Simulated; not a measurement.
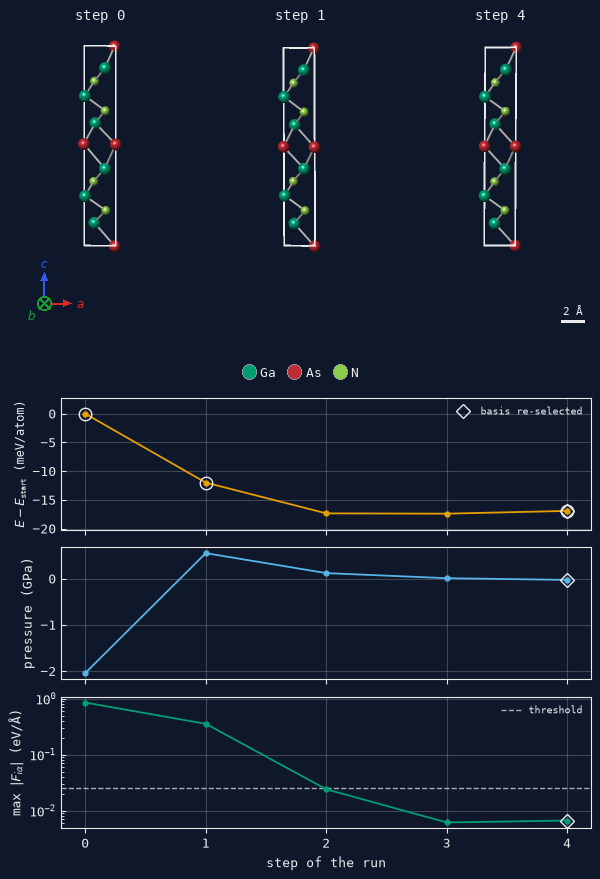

Frames of a relaxation of solid Ga3AsN2 (a generated structure, set up in P1) (coarse preliminary run), marked on the history of the run. The picture is a ball-and-stick view of the cell of the calculation, seen along the b axis.

All numbers below come from DFT PBE, scalar-relativistic, plane waves, PAW. Settings: plane-wave cutoff 420 eV; k-point mesh 6 × 6 × 2; occupations gaussian; smearing width 0.2 eV; no spin polarisation; cell and atoms relaxed; force threshold 0.025 eV/Å; at most 60 steps.

Describe the path.

After 3 accepted moves (4 points after the start) the energy has fallen by 16.9 meV per atom. Largest force component: 0.85 eV/Å at the start, 0.0067 eV/Å at the end. The pressure goes from −2.04 to −0.03 GPa. The SCF was repeated once at an unchanged geometry on a basis and grid sized afresh for the cell, which shifted the energy by 0.5 meV per atom at most. The largest move relative to the cell is that of an As atom, 0.14 Å along [0 −2 −1]. By element the largest moves are As 0.14 Å, Ga 0.09 Å, N 0.08 Å. Cell: a 3.254 → 3.193 Å (−1.9 %), b 3.174 → 3.191 Å (+0.5 %), c 17.783 → 17.645 Å (−0.8 %), α 89.0° → 90.0°, β 91.1° → 90.1°, γ 119.7° → 120.0°. Volume −2.4 %. Some distances before and after: As–Ga 2.921 → 2.714 Å, Ga–N 2.455 → 2.275 Å, As–Ga 2.887 → 2.719 Å, As–Ga 2.842 → 2.716 Å. Bond angles that change, for instance: Ga–As–Ga 173.5° → 179.8°, As–Ga–N 90.0° → 95.4°, Ga–As–Ga 174.7° → 179.8°. Within 0.06 Å the space group is P1 at the start and P-3m1 at the end; at a tighter tolerance it can be lower. The run took 7.5 min on 1 thread of Intel(R) Xeon(R) Processor @ 2.50GHz (Skylake/Cascade Lake) (shared host), peak memory 0.68 GiB. Energy changes below include the shifts from bases selected anew. From step 0 to 1: an As atom moves most (0.16 Å), volume −2.8 %, energy −12.0 meV per atom. From step 1 to 4: an N atom moves most (0.08 Å), volume +0.4 %, energy −4.9 meV per atom.

```
step  E − E(0), meV/atom  largest force component, eV/Å  pressure, GPa  volume, Å³/atom                      note
   0                0.00                         0.8524          -2.04           13.293                          
   1              -11.98                         0.3557           0.55           12.925                          
   2              -17.33                         0.0242           0.12           12.968                          
   3              -17.39                         0.0062           0.01           12.976                          
   4              -16.90                         0.0067          -0.03           12.976  same geometry, new basis
```
